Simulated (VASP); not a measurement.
**Geometry relaxation of In3GaSb2N2 (part 1 of 5)**

- system: In3GaSb2N2 (P4/mmm, 8 atoms in the cell)
- method: Kohn-Sham DFT of a periodic cell, PBE, VASP PAW PBE potentials, recommended, no spin polarisation (VASP 6.6.1)

The structure was built on a prototype by a generator; it need not be a known phase.

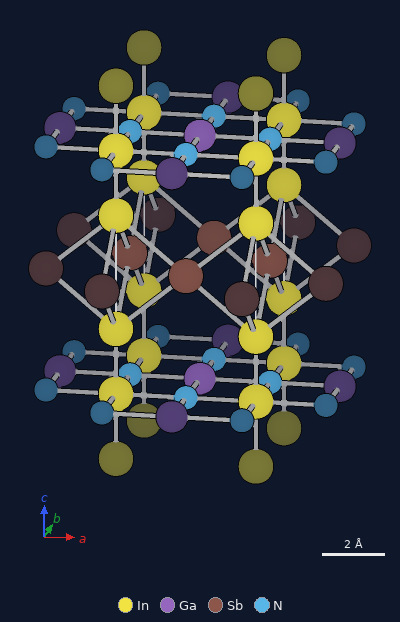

The input geometry (ball-and-stick view of the cell of the calculation, seen slightly off an axis; neighbours outside the cell are drawn fainter). An atom can appear more than once, as a periodic image.

INCAR
```
SYSTEM = In3GaSb2N2
PREC     = Normal         ! precision mode
ENCUT    = 520            ! plane-wave cutoff, eV
EDIFF    = 1E-4           ! SCF threshold, eV
ISMEAR   = 0              ! smearing method
SIGMA    = 0.15           ! smearing width, eV
LREAL    = .False.        ! projectors in reciprocal space
LASPH    = .True.         ! aspherical terms in the spheres
NELM     = 60             ! most SCF steps
ALGO     = Fast           ! electronic algorithm
ISIF     = 3              ! what is computed and relaxed
LWAVE    = .False.        ! write WAVECAR
LCHARG   = .False.        ! write CHGCAR
GGA      = PE             ! functional
IBRION   = 2              ! ionic algorithm
NSW      = 24             ! ionic steps
EDIFFG   = -0.08          ! ionic threshold
```

KPOINTS
```
Automatic mesh
0
Gamma
  3 3 2
  0 0 0
```

POSCAR
```
In3GaSb2N2
1.0
    4.6172675600      0.0000000000      0.0000000000
    0.0000000000      4.6172675600      0.0000000000
    0.0000000000      0.0000000000      8.1766611400
In Ga Sb N
3 1 2 2
Direct
    0.0000000000      0.0000000000      0.7331634700
    0.0000000000      0.0000000000      0.2668365300
    0.0000000000      0.0000000000      0.0000000000
    0.5000000000      0.5000000000      0.0000000000
    0.5000000000      0.0000000000      0.5000000000
    0.0000000000      0.5000000000      0.5000000000
    0.5000000000      0.0000000000      0.0000000000
    0.0000000000      0.5000000000      0.0000000000
```

Hardware: 1 thread of Intel Xeon (Sapphire Rapids), 64 GiB of memory available, shared host.

Launch command:
```bash
cat potpaw_PBE.64/In_d/POTCAR potpaw_PBE.64/Ga_d/POTCAR potpaw_PBE.64/Sb/POTCAR potpaw_PBE.64/N/POTCAR > POTCAR
mpirun -np 1 vasp_std > vasp.out
```

OSZICAR
```
N       E                     dE             d eps       ncg     rms          rms(c)
DAV:   1     0.764155359126E+03    0.76416E+03   -0.32423E+04   516   0.212E+03
DAV:   2     0.996473432921E+02   -0.66451E+03   -0.65317E+03   540   0.546E+02
DAV:   3    -0.209093528612E+02   -0.12056E+03   -0.11707E+03   655   0.220E+02
DAV:   4    -0.320331225243E+02   -0.11124E+02   -0.10983E+02   653   0.611E+01
DAV:   5    -0.324128799236E+02   -0.37976E+00   -0.37757E+00   760   0.124E+01    0.169E+01
RMM:   6    -0.292029455630E+02    0.32099E+01   -0.21998E+01   581   0.162E+01    0.142E+01
RMM:   7    -0.260199841435E+02    0.31830E+01   -0.32824E+00   603   0.114E+01    0.549E+00
RMM:   8    -0.257429953481E+02    0.27699E+00   -0.91169E-01   661   0.463E+00    0.257E+00
RMM:   9    -0.257363463873E+02    0.66490E-02   -0.67832E-01   627   0.279E+00    0.879E-01
RMM:  10    -0.257397410422E+02   -0.33947E-02   -0.15057E-01   677   0.198E+00    0.403E-01
RMM:  11    -0.257468110775E+02   -0.70700E-02   -0.10893E-01   712   0.107E+00    0.257E-01
RMM:  12    -0.257497337947E+02   -0.29227E-02   -0.33560E-02   699   0.698E-01    0.218E-01
RMM:  13    -0.257520259783E+02   -0.22922E-02   -0.29305E-02   665   0.485E-01    0.101E-01
RMM:  14    -0.257528002052E+02   -0.77423E-03   -0.10679E-02   588   0.334E-01    0.570E-02
RMM:  15    -0.257535370975E+02   -0.73689E-03   -0.78604E-03   485   0.216E-01    0.407E-02
RMM:  16    -0.257538788312E+02   -0.34173E-03   -0.39401E-03   430   0.174E-01    0.256E-02
RMM:  17    -0.257541074787E+02   -0.22865E-03   -0.26896E-03   404   0.132E-01    0.381E-02
RMM:  18    -0.257542591322E+02   -0.15165E-03   -0.16169E-03   372   0.102E-01    0.518E-02
RMM:  19    -0.257543391504E+02   -0.80018E-04   -0.97857E-04   352   0.841E-02
   1 F= -.25754339E+02 E0= -.25717397E+02  d E =-.257543E+02
       N       E                     dE             d eps       ncg     rms          rms(c)
DAV:   1    -0.734856290165E+01    0.18406E+02   -0.64809E+03   524   0.905E+02    0.110E+02
RMM:   2    -0.178037969745E+02   -0.10455E+02   -0.72771E+02   649   0.186E+02    0.991E+01
RMM:   3    -0.233198608264E+02   -0.55161E+01   -0.18678E+02   609   0.119E+02    0.126E+02
RMM:   4    -0.296244168353E+02   -0.63046E+01   -0.55265E+01   689   0.469E+01    0.586E+01
RMM:   5    -0.243111182069E+02    0.53133E+01   -0.14936E+01   655   0.252E+01    0.541E+01
RMM:   6    -0.210069896920E+02    0.33041E+01   -0.74495E+00   711   0.153E+01    0.337E+01
RMM:   7    -0.205830511344E+02    0.42394E+00   -0.19019E+00   720   0.926E+00    0.268E+01
RMM:   8    -0.203363787049E+02    0.24667E+00   -0.13320E+00   714   0.763E+00    0.415E+01
RMM:   9    -0.203290752409E+02    0.73035E-02   -0.93532E-01   706   0.577E+00    0.494E+01
RMM:  10    -0.203998107930E+02   -0.70736E-01   -0.51437E-01   742   0.341E+00    0.497E+01
RMM:  11    -0.204435265106E+02   -0.43716E-01   -0.28534E-01   781   0.216E+00    0.455E+01
RMM:  12    -0.205231595499E+02   -0.79633E-01   -0.27421E-01   697   0.198E+00    0.280E+01
RMM:  13    -0.205284978968E+02   -0.53383E-02   -0.10333E-01   714   0.127E+00    0.176E+01
RMM:  14    -0.205019943587E+02    0.26504E-01   -0.10102E-01   685   0.144E+00    0.140E+01
RMM:  15    -0.204726674701E+02    0.29327E-01   -0.46916E-02   683   0.128E+00    0.887E+00
RMM:  16    -0.204421954124E+02    0.30472E-01   -0.63524E-02   689   0.150E+00    0.510E+00
RMM:  17    -0.204315044316E+02    0.10691E-01   -0.25037E-02   685   0.928E-01    0.349E+00
RMM:  18    -0.204257272009E+02    0.57772E-02   -0.31890E-02   730   0.105E+00    0.922E-01
RMM:  19    -0.204261693672E+02   -0.44217E-03   -0.12055E-02   689   0.662E-01    0.385E-01
RMM:  20    -0.204262321673E+02   -0.62800E-04   -0.54017E-03   615   0.378E-01    0.164E-01
RMM:  21    -0.204264090818E+02   -0.17691E-03   -0.19822E-03   525   0.171E-01    0.186E-01
RMM:  22    -0.204265859026E+02   -0.17682E-03   -0.21914E-03   451   0.149E-01    0.498E-01
RMM:  23    -0.204266328463E+02   -0.46944E-04   -0.58911E-04   391   0.105E-01
   2 F= -.20426633E+02 E0= -.20404486E+02  d E =0.532771E+01
       N       E                     dE             d eps       ncg     rms          rms(c)
DAV:   1    -0.298412350210E+02   -0.94146E+01   -0.95304E+01   716   0.874E+00    0.143E+01
RMM:   2    -0.295917727002E+02    0.24946E+00   -0.10557E+01   565   0.113E+01    0.283E+00
RMM:   3    -0.296022872906E+02   -0.10515E-01   -0.22489E+00   593   0.462E+00    0.506E+00
RMM:   4    -0.296025718540E+02   -0.28456E-03   -0.26959E-01   668   0.224E+00    0.435E+00
RMM:   5    -0.295960032610E+02    0.65686E-02   -0.13319E-01   655   0.148E+00    0.188E+00
RMM:   6    -0.295910440973E+02    0.49592E-02   -0.91551E-02   648   0.117E+00    0.135E+00
RMM:   7    -0.295898559703E+02    0.11881E-02   -0.32199E-02   709   0.734E-01    0.891E-01
RMM:   8    -0.295903799156E+02   -0.52395E-03   -0.18010E-02   597   0.446E-01    0.406E-01
RMM:   9    -0.295907658215E+02   -0.38591E-03   -0.99342E-03   553   0.323E-01    0.143E-01
RMM:  10    -0.295913408764E+02   -0.57505E-03   -0.75698E-03   496   0.244E-01    0.151E-01
RMM:  11    -0.295918872657E+02   -0.54639E-03   -0.58321E-03   442   0.160E-01    0.946E-02
RMM:  12    -0.295923178891E+02   -0.43062E-03   -0.44551E-03   413   0.128E-01    0.104E-01
RMM:  13    -0.295927662437E+02   -0.44835E-03   -0.45009E-03   390   0.112E-01    0.669E-02
RMM:  14    -0.295931135010E+02   -0.34726E-03   -0.35403E-03   340   0.956E-02    0.809E-02
RMM:  15    -0.295934591548E+02   -0.34565E-03   -0.35621E-03   302   0.765E-02    0.864E-02
RMM:  16    -0.295937729333E+02   -0.31378E-03   -0.31698E-03   342   0.878E-02    0.909E-02
RMM:  17    -0.295940834958E+02   -0.31056E-03   -0.32129E-03   262   0.638E-02    0.954E-02
RMM:  18    -0.295943727252E+02   -0.28923E-03   -0.30517E-03   290   0.620E-02    0.898E-02
RMM:  19    -0.295946698479E+02   -0.29712E-03   -0.30600E-03   266   0.577E-02    0.812E-02
RMM:  20    -0.295949795133E+02   -0.30967E-03   -0.30669E-03   191   0.497E-02    0.849E-02
RMM:  21    -0.295952700207E+02   -0.29051E-03   -0.30567E-03   244   0.503E-02    0.764E-02
RMM:  22    -0.295955710610E+02   -0.30104E-03   -0.31155E-03   194   0.467E-02    0.728E-02
RMM:  23    -0.295958788715E+02   -0.30781E-03   -0.31390E-03   228   0.466E-02    0.702E-02
RMM:  24    -0.295961960869E+02   -0.31722E-03   -0.31768E-03   168   0.440E-02    0.712E-02
RMM:  25    -0.295965125500E+02   -0.31646E-03   -0.32009E-03   152   0.427E-02    0.700E-02
RMM:  26    -0.295968324098E+02   -0.31986E-03   -0.32567E-03   168   0.440E-02    0.680E-02
RMM:  27    -0.295971361305E+02   -0.30372E-03   -0.33288E-03   286   0.564E-02    0.537E-02
RMM:  28    -0.295974592866E+02   -0.32316E-03   -0.33747E-03   199   0.481E-02    0.464E-02
RMM:  29    -0.295977876181E+02   -0.32833E-03   -0.33967E-03   254   0.506E-02    0.375E-02
RMM:  30    -0.295981250708E+02   -0.33745E-03   -0.34428E-03   197   0.478E-02    0.327E-02
RMM:  31    -0.295984654367E+02   -0.34037E-03   -0.34809E-03   175   0.452E-02    0.261E-02
RMM:  32    -0.295988179245E+02   -0.35249E-03   -0.35210E-03   172   0.458E-02    0.278E-02
RMM:  33    -0.295991739454E+02   -0.35602E-03   -0.35647E-03   116   0.419E-02    0.284E-02
RMM:  34    -0.295995369852E+02   -0.36304E-03   -0.36219E-03   114   0.426E-02    0.300E-02
RMM:  35    -0.295999025781E+02   -0.36559E-03   -0.36661E-03   111   0.416E-02    0.307E-02
RMM:  36    -0.296002739787E+02   -0.37140E-03   -0.37293E-03   115   0.425E-02    0.316E-02
RMM:  37    -0.296006517605E+02   -0.37778E-03   -0.37712E-03   103   0.418E-02    0.334E-02
RMM:  38    -0.296010355029E+02   -0.38374E-03   -0.38392E-03    97   0.422E-02    0.349E-02
RMM:  39    -0.296014250084E+02   -0.38951E-03   -0.38840E-03    93   0.418E-02    0.371E-02
RMM:  40    -0.296018210188E+02   -0.39601E-03   -0.39558E-03    93   0.422E-02    0.392E-02
RMM:  41    -0.296022222918E+02   -0.40127E-03   -0.40022E-03    88   0.419E-02    0.416E-02
RMM:  42    -0.296026309656E+02   -0.40867E-03   -0.40772E-03    89   0.423E-02    0.441E-02
RMM:  43    -0.296030434983E+02   -0.41253E-03   -0.41138E-03    89   0.421E-02    0.467E-02
RMM:  44    -0.296034646585E+02   -0.42116E-03   -0.42008E-03    87   0.424E-02    0.495E-02
RMM:  45    -0.296038911462E+02   -0.42649E-03   -0.42531E-03    89   0.424E-02    0.523E-02
RMM:  46    -0.296043250207E+02   -0.43387E-03   -0.43277E-03    88   0.427E-02    0.552E-02
RMM:  47    -0.296047678393E+02   -0.44282E-03   -0.43809E-03    89   0.421E-02    0.589E-02
RMM:  48    -0.296052149496E+02   -0.44711E-03   -0.44593E-03    86   0.424E-02    0.620E-02
RMM:  49    -0.296056683971E+02   -0.45345E-03   -0.45223E-03    89   0.423E-02    0.652E-02
RMM:  50    -0.296061283083E+02   -0.45991E-03   -0.45871E-03    87   0.427E-02    0.686E-02
RMM:  51    -0.296065955773E+02   -0.46727E-03   -0.46598E-03    88   0.424E-02    0.720E-02
RMM:  52    -0.296070510751E+02   -0.45550E-03   -0.47101E-03   126   0.439E-02    0.729E-02
RMM:  53    -0.296075297609E+02   -0.47869E-03   -0.47834E-03   113   0.437E-02    0.763E-02
RMM:  54    -0.296080121491E+02   -0.48239E-03   -0.48006E-03    92   0.435E-02    0.801E-02
RMM:  55    -0.296085028191E+02   -0.49067E-03   -0.48973E-03    89   0.433E-02    0.840E-02
RMM:  56    -0.296089899112E+02   -0.48709E-03   -0.48593E-03    86   0.437E-02    0.878E-02
RMM:  57    -0.296094716004E+02   -0.48169E-03   -0.49853E-03   201   0.485E-02    0.893E-02
RMM:  58    -0.296099545311E+02   -0.48293E-03   -0.48169E-03   126   0.457E-02    0.932E-02
RMM:  59    -0.296104531371E+02   -0.49861E-03   -0.49791E-03    89   0.438E-02    0.974E-02
RMM:  60    -0.296109250173E+02   -0.47188E-03   -0.47111E-03    90   0.441E-02
   3 F= -.29610925E+02 E0= -.29576787E+02  d E =-.385659E+01
       N       E                     dE             d eps       ncg     rms          rms(c)
DAV:   1    -0.302319359383E+02   -0.62148E+00   -0.47826E+00   775   0.742E+00    0.194E+00
RMM:   2    -0.301738530864E+02    0.58083E-01   -0.22748E+00   580   0.356E+00    0.150E+00
RMM:   3    -0.301645821365E+02    0.92709E-02   -0.66450E-01   581   0.195E+00    0.693E-01
RMM:   4    -0.301642318300E+02    0.35031E-03   -0.40695E-01   582   0.161E+00    0.285E-01
RMM:   5    -0.301770165907E+02   -0.12785E-01   -0.16757E-01   644   0.114E+00    0.212E-01
RMM:   6    -0.301839274546E+02   -0.69109E-02   -0.78376E-02   629   0.580E-01    0.139E-01
RMM:   7    -0.301888239674E+02   -0.48965E-02   -0.53142E-02   546   0.373E-01    0.574E-02
RMM:   8    -0.301908174981E+02   -0.19935E-02   -0.23567E-02   454   0.237E-01    0.354E-02
RMM:   9    -0.301923309258E+02   -0.15134E-02   -0.16548E-02   393   0.154E-01    0.172E-02
RMM:  10    -0.301928826575E+02   -0.55173E-03   -0.63951E-03   356   0.114E-01    0.180E-02
RMM:  11    -0.301932735399E+02   -0.39088E-03   -0.42561E-03   317   0.801E-02    0.438E-03
RMM:  12    -0.301934823074E+02   -0.20877E-03   -0.23396E-03   298   0.652E-02    0.718E-03
RMM:  13    -0.301936340027E+02   -0.15170E-03   -0.16515E-03   259   0.487E-02    0.476E-03
RMM:  14    -0.301937113142E+02   -0.77312E-04   -0.89010E-04   219   0.419E-02
   4 F= -.30193711E+02 E0= -.30169094E+02  d E =-.443937E+01
       N       E                     dE             d eps       ncg     rms          rms(c)
DAV:   1    -0.440536349148E+02   -0.13860E+02   -0.74951E+02   707   0.157E+02    0.347E+01
RMM:   2    -0.347266311060E+02    0.93270E+01   -0.45186E+01   579   0.422E+01    0.123E+01
RMM:   3    -0.312703930823E+02    0.34562E+01   -0.13005E+01   578   0.212E+01    0.639E+00
RMM:   4    -0.309698406825E+02    0.30055E+00   -0.27736E+00   702   0.100E+01    0.704E+00
RMM:   5    -0.309407613018E+02    0.29079E-01   -0.65130E-01   713   0.469E+00    0.412E+00
RMM:   6    -0.309531687194E+02   -0.12407E-01   -0.92201E-01   687   0.426E+00    0.245E+00
RMM:   7    -0.308296793522E+02    0.12349E+00   -0.22797E-01   713   0.266E+00    0.776E-01
RMM:   8    -0.308352656232E+02   -0.55863E-02   -0.66446E-02   781   0.124E+00    0.103E+00
RMM:   9    -0.308401941325E+02   -0.49285E-02   -0.30573E-02   729   0.704E-01    0.193E+00
RMM:  10    -0.308374280268E+02    0.27661E-02   -0.11029E-02   627   0.563E-01    0.651E-01
RMM:  11    -0.308375149182E+02   -0.86891E-04   -0.81103E-03   604   0.316E-01    0.384E-01
RMM:  12    -0.308377574918E+02   -0.24257E-03   -0.27730E-03   521   0.230E-01    0.447E-01
RMM:  13    -0.308378953174E+02   -0.13783E-03   -0.21108E-03   433   0.151E-01    0.468E-01
RMM:  14    -0.308378813590E+02    0.13958E-04   -0.87190E-04   393   0.126E-01
   5 F= -.30837881E+02 E0= -.30818377E+02  d E =-.508354E+01
       N       E                     dE             d eps       ncg     rms          rms(c)
DAV:   1    -0.382782762117E+02   -0.74404E+01   -0.73602E+02   679   0.237E+02    0.164E+01
RMM:   2    -0.327026034870E+02    0.55757E+01   -0.26949E+01   565   0.457E+01    0.838E+00
RMM:   3    -0.317339793260E+02    0.96862E+00   -0.66433E+00   602   0.204E+01    0.487E+00
RMM:   4    -0.310453580010E+02    0.68862E+00   -0.25305E+00   663   0.112E+01    0.189E+00
RMM:   5    -0.310135235428E+02    0.31834E-01   -0.72894E-01   702   0.562E+00    0.820E-01
RMM:   6    -0.310220333510E+02   -0.85098E-02   -0.18590E-01   763   0.261E+00    0.551E-01
RMM:   7    -0.310248240159E+02   -0.27907E-02   -0.45752E-02   702   0.138E+00    0.255E-01
RMM:   8    -0.310270693578E+02   -0.22453E-02   -0.30026E-02   742   0.786E-01    0.146E-01
RMM:   9    -0.310280678574E+02   -0.99850E-03   -0.11115E-02   672   0.434E-01    0.111E-01
RMM:  10    -0.310287577688E+02   -0.68991E-03   -0.73763E-03   521   0.272E-01    0.109E-01
RMM:  11    -0.310290652280E+02   -0.30746E-03   -0.37185E-03   459   0.205E-01    0.340E-02
RMM:  12    -0.310292978187E+02   -0.23259E-03   -0.26519E-03   417   0.148E-01    0.886E-02
RMM:  13    -0.310294571135E+02   -0.15929E-03   -0.17326E-03   390   0.112E-01    0.181E-01
RMM:  14    -0.310295342217E+02   -0.77108E-04   -0.10002E-03   363   0.940E-02    0.722E-02
RMM:  15    -0.310296000255E+02   -0.65804E-04   -0.74709E-04   339   0.655E-02
   6 F= -.31029600E+02 E0= -.31013955E+02  d E =-.527526E+01
       N       E                     dE             d eps       ncg     rms          rms(c)
DAV:   1    -0.317655360106E+02   -0.73600E+00   -0.38974E+01   701   0.369E+01    0.567E+00
RMM:   2    -0.313471832222E+02    0.41835E+00   -0.22964E+00   578   0.101E+01    0.297E+00
RMM:   3    -0.311064914804E+02    0.24069E+00   -0.42557E-01   595   0.441E+00    0.142E+00
RMM:   4    -0.310708660566E+02    0.35625E-01   -0.17984E-01   674   0.268E+00    0.811E-01
RMM:   5    -0.310623943145E+02    0.84717E-02   -0.42173E-02   707   0.131E+00    0.587E-01
RMM:   6    -0.310626446821E+02   -0.25037E-03   -0.14348E-02   684   0.772E-01    0.227E-01
RMM:   7    -0.310619542240E+02    0.69046E-03   -0.62479E-03   666   0.514E-01    0.116E-01
RMM:   8    -0.310622061105E+02   -0.25189E-03   -0.30475E-03   617   0.297E-01    0.135E-01
RMM:   9    -0.310623283831E+02   -0.12227E-03   -0.10851E-03   466   0.181E-01    0.218E-01
RMM:  10    -0.310622426315E+02    0.85752E-04   -0.84462E-04   440   0.138E-01
   7 F= -.31062243E+02 E0= -.31046541E+02  d E =-.530790E+01
       N       E                     dE             d eps       ncg     rms          rms(c)
DAV:   1    -0.310974931334E+02   -0.35165E-01   -0.23577E+00   733   0.101E+01    0.120E+00
RMM:   2    -0.310660096691E+02    0.31483E-01   -0.82574E-02   573   0.238E+00    0.556E-01
RMM:   3    -0.310593604393E+02    0.66492E-02   -0.21806E-02   592   0.116E+00    0.214E-01
```

Time and hardware: the PBE cell relaxation behind this (8 atoms in its input) took 7.5 min (wall time) on one MPI rank of Intel Xeon Platinum 8488C (Sapphire Rapids). The machine was shared, so the time is rough.
